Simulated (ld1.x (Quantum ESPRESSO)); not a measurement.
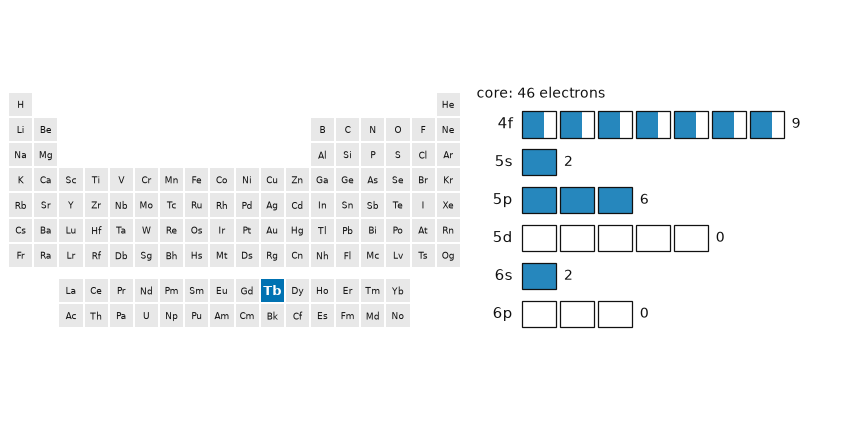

Left, the place of terbium in the periodic table; right, the valence shells of the reference configuration: a box for each of the 2l + 1 orbitals, shaded by the share of the shell that is filled, with the electron count at the right.

**Tb: pseudopotential generation (part 1 of 2)**

- system: terbium (Tb, Z = 65), core [Kr] 4d10, reference valence 4f9 5s2 5p6 5d0 6s2 6p0, valence charge 19.
- method: PAW potential, PBE, fully relativistic, made with ld1.x (Quantum ESPRESSO) 7.5

**Input file**
```
 &input
   title='Tb', zed=65., rel=2, dft='PBE', iswitch=3,
   config='[Xe] 4f9 5d0 6s2 6p0', rel_dist='average',
   nld=7, rlderiv=4.65, eminld=-5.0, emaxld=5.0, deld=0.02
 /
 &inputp
   pseudotype=3, lpaw=.true., tm=.true., lloc=-1, rcloc=2.50,
   nlcc=.true., new_core_ps=.true., rcore=1.40,
   which_augfun='BESSEL', rmatch_augfun=1.45,
   file_pseudopw='Tb.UPF', file_wfcaegen='ae.wfc', file_wfcncgen='nc.wfc', file_beta='beta', file_chi='chi', file_wfcusgen='us.wfc'
 /
8
5S  1  0   2.00   0.00  2.10  2.70  0.0
6S  2  0   2.00   0.00  2.10  2.70  0.0
5P  2  1   6.00   0.00  2.10  2.55  0.0
6P  3  1   0.00   0.00  2.10  2.55  0.0
5D  3  2   0.00   0.00  3.15  4.30  0.0
5D  3  2   0.00   4.85  3.15  4.30  0.0
4F  4  3   9.00   0.00  1.30  1.40  0.0
4F  4  3   0.00   3.85  1.30  1.40  0.0
 &test
   configts(1)='4f9 5s2 5p6 5d0 6s2 6p0'
 /
```

**Input of the test run**
```
 &input
   title='Tb', zed=65., rel=2, dft='PBE', iswitch=2,
   config='[Xe] 4f9 5d0 6s2 6p0', rel_dist='average'
 /
 &test
   file_pseudo='Tb.UPF', nconf=8,
   configts(1)='4f9 5s2 5p6 5d0 6s2 6p0',
   configts(2)='4f9 5s2 5p6 5d0 6s1 6p0',
   configts(3)='4f9 5s2 5p6 5d0 6s0 6p0',
   configts(4)='4f8 5s2 5p6 5d0 6s0 6p0',
   configts(5)='4f9 5s2 5p6 5d1 6s1 6p0',
   configts(6)='4f9 5s2 5p5 5d0 6s2 6p0',
   configts(7)='4f9 5s2 5p6 5d0 6s0 6p2',
   configts(8)='4f7 5s2 5p6 5d0 6s0 6p0'
 /
```

Hardware: 1 CPU thread, shared host.

Command:
```bash
ld1.x < Tb.in > Tb.out
```

**Output**
```
     Program LD1 v.7.5
 classical turning point too close to mesh           4           3           3
 classical turning point too close to mesh           4           3          -4
 classical turning point too close to mesh           5           2           2
 classical turning point too close to mesh           5           2          -3
     --------------------------- All-electron run ----------------------------

     Tb
     dirac relativistic calculation

     atomic number is 65.00
     dft =PBE   lsd =0 sic =0 latt =0  beta=0.20 tr2=1.0E-14
     Exchange-correlation= PBE
                           (   1   4   3   4   0   0   0)
     mesh =1263 r(mesh) =  99.54529 a.u. xmin = -7.00 dx = 0.01250
     1 Ry =  13.60569312 eV, c = 137.03599908

     n l j   nl                  e(Ry)          e(Ha)          e(eV)
     Spin orbit split results
     1 0 0.5 1S 1( 2.00)     -3807.6635     -1903.8317    -51805.9007
     2 0 0.5 2S 1( 2.00)      -630.8508      -315.4254     -8583.1629
     2 1 0.5 2P 1( 2.00)      -599.4437      -299.7219     -8155.8475
     2 1 1.5 2P 1( 4.00)      -544.5678      -272.2839     -7409.2223
     3 0 0.5 3S 1( 2.00)      -139.9165       -69.9583     -1903.6611
     3 1 0.5 3P 1( 2.00)      -126.2727       -63.1364     -1718.0281
     3 1 1.5 3P 1( 4.00)      -114.9439       -57.4720     -1563.8916
     4 0 0.5 4S 1( 2.00)       -27.7108       -13.8554      -377.0252
     4 1 0.5 4P 1( 2.00)       -22.3669       -11.1834      -304.3167
     4 1 1.5 4P 1( 4.00)       -19.8452        -9.9226      -270.0073
     3 2 1.5 3D 1( 4.00)       -91.4642       -45.7321     -1244.4338
     3 2 2.5 3D 1( 6.00)       -88.9928       -44.4964     -1210.8087
     5 0 0.5 5S 1( 2.00)        -3.4841        -1.7420       -47.4032
     5 1 0.5 5P 1( 2.00)        -2.0518        -1.0259       -27.9167
     5 1 1.5 5P 1( 4.00)        -1.7308        -0.8654       -23.5490
     4 2 1.5 4D 1( 4.00)       -11.0521        -5.5261      -150.3720
     4 2 2.5 4D 1( 6.00)       -10.5967        -5.2983      -144.1754
     4 3 2.5 4F 1( 3.86)        -0.2548        -0.1274        -3.4673
     4 3 3.5 4F 1( 5.14)        -0.1972        -0.0986        -2.6833
     5 2 1.5 5D 1( 0.00)        -0.1042        -0.0521        -1.4174
     5 2 2.5 5D 1( 0.00)        -0.0905        -0.0452        -1.2313
     6 0 0.5 6S 1( 2.00)        -0.2724        -0.1362        -3.7057
     6 1 0.5 6P 1( 0.00)        -0.0971        -0.0485        -1.3204
     6 1 1.5 6P 1( 0.00)        -0.0819        -0.0409        -1.1141
     Averaged results
     1 0     1S 1( 2.00)     -3807.6635     -1903.8317    -51805.9007
     2 0     2S 1( 2.00)      -630.8508      -315.4254     -8583.1629
     2 1     2P 1( 6.00)      -562.8598      -281.4299     -7658.0974
     3 0     3S 1( 2.00)      -139.9165       -69.9583     -1903.6611
     3 1     3P 1( 6.00)      -118.7202       -59.3601     -1615.2704
     4 0     4S 1( 2.00)       -27.7108       -13.8554      -377.0252
     4 1     4P 1( 6.00)       -20.6857       -10.3429      -281.4438
     3 2     3D 1(10.00)       -89.9814       -44.9907     -1224.2588
     5 0     5S 1( 2.00)        -3.4841        -1.7420       -47.4032
     5 1     5P 1( 6.00)        -1.8378        -0.9189       -25.0049
     4 2     4D 1(10.00)       -10.7789        -5.3894      -146.6540
     4 3     4F 1( 9.00)        -0.2219        -0.1110        -3.0193
     5 2     5D 1( 0.00)        -0.0960        -0.0480        -1.3057
     6 0     6S 1( 2.00)        -0.2724        -0.1362        -3.7057
     6 1     6P 1( 0.00)        -0.0869        -0.0435        -1.1829

     final scf error:  1.7E-15 reached in  31 iterations

     Etot =  -23437.751524 Ry,  -11718.875762 Ha, -318886.854733 eV

     Ekin =   25637.083315 Ry,   12818.541658 Ha,  348810.288158 eV
     Encl =  -57702.119609 Ry,  -28851.059804 Ha, -785077.331941 eV
     Eh   =    9141.760765 Ry,    4570.880382 Ha,  124379.991568 eV
     Exc  =    -514.475996 Ry,    -257.237998 Ha,   -6999.802518 eV

     normalization and overlap integrals

     s(1S/1S) =  1.000000  <r> =   0.0215  <r2> =    0.0006  r(max) =   0.0136
     s(2S/2S) =  1.000000  <r> =   0.0909  <r2> =    0.0098  r(max) =   0.0772
     s(2P/2P) =  1.000000  <r> =   0.0759  <r2> =    0.0071  r(max) =   0.0586
     s(2P/2P) =  1.000000  <r> =   0.0828  <r2> =    0.0084  r(max) =   0.0648
     s(3S/3S) =  1.000000  <r> =   0.2389  <r2> =    0.0654  r(max) =   0.2205
     s(3P/3P) =  1.000000  <r> =   0.2286  <r2> =    0.0608  r(max) =   0.2071
     s(3P/3P) =  1.000000  <r> =   0.2418  <r2> =    0.0678  r(max) =   0.2205
     s(4S/4S) =  1.000000  <r> =   0.5414  <r2> =    0.3311  r(max) =   0.5031
     s(4P/4P) =  1.000000  <r> =   0.5527  <r2> =    0.3479  r(max) =   0.5095
     s(4P/4P) =  1.000000  <r> =   0.5829  <r2> =    0.3866  r(max) =   0.5356
     s(3D/3D) =  1.000000  <r> =   0.2141  <r2> =    0.0539  r(max) =   0.1739
     s(3D/3D) =  1.000000  <r> =   0.2182  <r2> =    0.0559  r(max) =   0.1783
     s(5S/5S) =  1.000000  <r> =   1.3276  <r2> =    1.9859  r(max) =   1.1772
     s(5P/5P) =  1.000000  <r> =   1.5016  <r2> =    2.5693  r(max) =   1.3010
     s(5P/5P) =  1.000000  <r> =   1.6072  <r2> =    2.9480  r(max) =   1.3677
     s(4D/4D) =  1.000000  <r> =   0.6176  <r2> =    0.4431  r(max) =   0.5423
     s(4D/4D) =  1.000000  <r> =   0.6284  <r2> =    0.4585  r(max) =   0.5491
     s(4F/4F) =  1.000000  <r> =   0.8985  <r2> =    1.1277  r(max) =   0.5561
     s(4F/4F) =  1.000000  <r> =   0.9213  <r2> =    1.2039  r(max) =   0.5561
     s(5D/5D) =  1.000000  <r> =   3.3581  <r2> =   14.5175  r(max) =   2.0920
     s(5D/5D) =  1.000000  <r> =   3.5366  <r2> =   16.1516  r(max) =   2.1719
     s(6S/6S) =  1.000000  <r> =   4.1644  <r2> =   19.7682  r(max) =   3.5364
     s(6P/6P) =  1.000000  <r> =   5.7005  <r2> =   37.5813  r(max) =   4.5980
     s(6P/6P) =  1.000000  <r> =   6.0941  <r2> =   42.9333  r(max) =   4.8945

     ------------------------ End of All-electron run ------------------------

     --------------------- Generating PAW atomic setup --------------------

      Generating local potential from pseudized AE potential:
      Matching radius rcloc =   2.5000

      Local pseudo, rcloc= 2.523 Estimated cut-off energy=     3.92 Ry

      Computing core charge for nlcc:

       r > 1.40 : true rho core
      Core charge pseudized with two Bessel functions
      Integrated core pseudo-charge :   4.22

     Fully relativistic calculation: |psi|^2

     Wfc 5S LC norm =  0.99973040 SC norm =  0.00026960 missing  0.00000000
     Speed at rcutus      0.254 a.u.,  v/c =  0.001854,  (v/c)^2 = -0.00000344

     Wfc 6S LC norm =  0.99997432 SC norm =  0.00002492 missing  0.00000076
     Speed at rcutus      0.409 a.u.,  v/c =  0.002985,  (v/c)^2 =  0.00000891

     Wfc 5P LC norm =  0.99979001 SC norm =  0.00020999 missing  0.00000000
     Speed at rcutus      0.314 a.u.,  v/c =  0.002289,  (v/c)^2 = -0.00000524

     Wfc 5P LC norm =  0.99981585 SC norm =  0.00018415 missing  0.00000000
     Speed at rcutus      0.290 a.u.,  v/c =  0.002113,  (v/c)^2 = -0.00000447

     Wfc 6P LC norm =  0.99998712 SC norm =  0.00001281 missing  0.00000007
     Speed at rcutus      0.221 a.u.,  v/c =  0.001610,  (v/c)^2 =  0.00000259

     Wfc 6P LC norm =  0.99998860 SC norm =  0.00000989 missing  0.00000152
     Speed at rcutus      0.164 a.u.,  v/c =  0.001194,  (v/c)^2 =  0.00000143

     Wfc 5D LC norm =  0.99995204 SC norm =  0.00004795 missing  0.00000001
     Speed at rcutus      0.213 a.u.,  v/c =  0.001551,  (v/c)^2 =  0.00000240

     Wfc 5D LC norm =  0.99995659 SC norm =  0.00004230 missing  0.00000111
     Speed at rcutus      0.223 a.u.,  v/c =  0.001626,  (v/c)^2 =  0.00000264

     Wfc 4F LC norm =  0.99946380 SC norm =  0.00053620 missing  0.00000000
     Speed at rcutus      1.195 a.u.,  v/c =  0.008721,  (v/c)^2 =  0.00007606

     Wfc 4F LC norm =  0.99947751 SC norm =  0.00052248 missing  0.00000001
     Speed at rcutus      1.219 a.u.,  v/c =  0.008893,  (v/c)^2 =  0.00007908
      Wfc-us  5S rcutus= 2.720  Estimated cut-off energy=     7.88 Ry
      Wfc-us  6S rcutus= 2.720  Estimated cut-off energy=    16.05 Ry
      Wfc-us  5P rcutus= 2.523  Estimated cut-off energy=    13.53 Ry
      Wfc-us  5P rcutus= 2.523  Estimated cut-off energy=    13.35 Ry
      Wfc-us  6P rcutus= 2.523  Estimated cut-off energy=    25.22 Ry
      Wfc-us  6P rcutus= 2.523  Estimated cut-off energy=    24.57 Ry
      Wfc-us  5D rcutus= 4.266  Estimated cut-off energy=     6.34 Ry
      Wfc-us  5D rcutus= 4.266  Estimated cut-off energy=     6.32 Ry
      Wfc-us  5D rcutus= 4.266  Estimated cut-off energy=     7.78 Ry
      Wfc-us  5D rcutus= 4.266  Estimated cut-off energy=     7.70 Ry
      Wfc-us  4F rcutus= 1.385  Estimated cut-off energy=    82.81 Ry
      Wfc-us  4F rcutus= 1.385  Estimated cut-off energy=    82.71 Ry
      Wfc-us  4F rcutus= 1.385  Estimated cut-off energy=    72.21 Ry
      Wfc-us  4F rcutus= 1.385  Estimated cut-off energy=    72.00 Ry

     Required augmentation: BESSEL   radius:    1.450000
     Suggested rho cutoff for augmentation:  72.94 Ry

     Estimated PAW energy = -731.225287 Ryd

     The PAW screened D coefficients
    -0.92110     1.53121     0.00000     0.00000     0.00000     0.00000
     0.00000     0.00000     0.00000     0.00000     0.00000     0.00000
     0.00000     0.00000
     1.53121     1.16738     0.00000     0.00000     0.00000     0.00000
     0.00000     0.00000     0.00000     0.00000     0.00000     0.00000
     0.00000     0.00000
     0.00000     0.00000    -1.12368     0.00000     0.06731     0.00000
     0.00000     0.00000     0.00000     0.00000     0.00000     0.00000
     0.00000     0.00000
     0.00000     0.00000     0.00000    -0.65175     0.00000     0.06608
     0.00000     0.00000     0.00000     0.00000     0.00000     0.00000
     0.00000     0.00000
     0.00000     0.00000     0.06731     0.00000    -0.11769     0.00000
     0.00000     0.00000     0.00000     0.00000     0.00000     0.00000
     0.00000     0.00000
     0.00000     0.00000     0.00000     0.06608     0.00000    -0.03978
     0.00000     0.00000     0.00000     0.00000     0.00000     0.00000
     0.00000     0.00000
     0.00000     0.00000     0.00000     0.00000     0.00000     0.00000
    -0.12104     0.00000    -0.06332     0.00000     0.00000     0.00000
     0.00000     0.00000
     0.00000     0.00000     0.00000     0.00000     0.00000     0.00000
     0.00000    -0.10457     0.00000    -0.06555     0.00000     0.00000
     0.00000     0.00000
     0.00000     0.00000     0.00000     0.00000     0.00000     0.00000
    -0.06332     0.00000    -0.19334     0.00000     0.00000     0.00000
     0.00000     0.00000
     0.00000     0.00000     0.00000     0.00000     0.00000     0.00000
     0.00000    -0.06555     0.00000    -0.19734     0.00000     0.00000
     0.00000     0.00000
     0.00000     0.00000     0.00000     0.00000     0.00000     0.00000
     0.00000     0.00000     0.00000     0.00000    -3.99575     0.00000
     0.43494     0.00000
     0.00000     0.00000     0.00000     0.00000     0.00000     0.00000
     0.00000     0.00000     0.00000     0.00000     0.00000    -3.96342
     0.00000     0.38070
     0.00000     0.00000     0.00000     0.00000     0.00000     0.00000
     0.00000     0.00000     0.00000     0.00000     0.43494     0.00000
     0.54019     0.00000
     0.00000     0.00000     0.00000     0.00000     0.00000     0.00000
     0.00000     0.00000     0.00000     0.00000     0.00000     0.38070
     0.00000     0.54857

     The PAW descreened D coefficients (US)
     2.25534    -1.55191     0.00000     0.00000     0.00000     0.00000
     0.00000     0.00000     0.00000     0.00000     0.00000     0.00000
     0.00000     0.00000
    -1.55191    -1.92684     0.00000     0.00000     0.00000     0.00000
     0.00000     0.00000     0.00000     0.00000     0.00000     0.00000
     0.00000     0.00000
     0.00000     0.00000     1.54117     0.00000    -1.32931     0.00000
     0.00000     0.00000     0.00000     0.00000     0.00000     0.00000
     0.00000     0.00000
     0.00000     0.00000     0.00000     0.82942     0.00000    -0.92175
     0.00000     0.00000     0.00000     0.00000     0.00000     0.00000
     0.00000     0.00000
     0.00000     0.00000    -1.32931     0.00000    -1.23342     0.00000
     0.00000     0.00000     0.00000     0.00000     0.00000     0.00000
     0.00000     0.00000
     0.00000     0.00000     0.00000    -0.92175     0.00000    -0.69497
     0.00000     0.00000     0.00000     0.00000     0.00000     0.00000
     0.00000     0.00000
     0.00000     0.00000     0.00000     0.00000     0.00000     0.00000
     5.31190     0.00000     5.72314     0.00000     0.00000     0.00000
     0.00000     0.00000
     0.00000     0.00000     0.00000     0.00000     0.00000     0.00000
     0.00000     4.77360     0.00000     5.88655     0.00000     0.00000
     0.00000     0.00000
     0.00000     0.00000     0.00000     0.00000     0.00000     0.00000
     5.72314     0.00000   -15.63164     0.00000     0.00000     0.00000
     0.00000     0.00000
     0.00000     0.00000     0.00000     0.00000     0.00000     0.00000
     0.00000     5.88655     0.00000   -16.17286     0.00000     0.00000
     0.00000     0.00000
     0.00000     0.00000     0.00000     0.00000     0.00000     0.00000
     0.00000     0.00000     0.00000     0.00000    -1.38983     0.00000
     1.88226     0.00000
     0.00000     0.00000     0.00000     0.00000     0.00000     0.00000
     0.00000     0.00000     0.00000     0.00000     0.00000    -1.40849
     0.00000     1.83347
     0.00000     0.00000     0.00000     0.00000     0.00000     0.00000
     0.00000     0.00000     0.00000     0.00000     1.88226     0.00000
     1.27838     0.00000
     0.00000     0.00000     0.00000     0.00000     0.00000     0.00000
     0.00000     0.00000     0.00000     0.00000     0.00000     1.83347
     0.00000     1.30950

     ------------------- End of pseudopotential generation -------------------

 classical turning point too close to mesh           4           3           3
 classical turning point too close to mesh           4           3          -4
 classical turning point too close to mesh           5           2           2
 classical turning point too close to mesh           5           2          -3
```

(Continued in part 2.) Outcome of the run: generated.

Time and hardware: the run behind this took 2.8 s of wall time on one thread (processor not recorded).
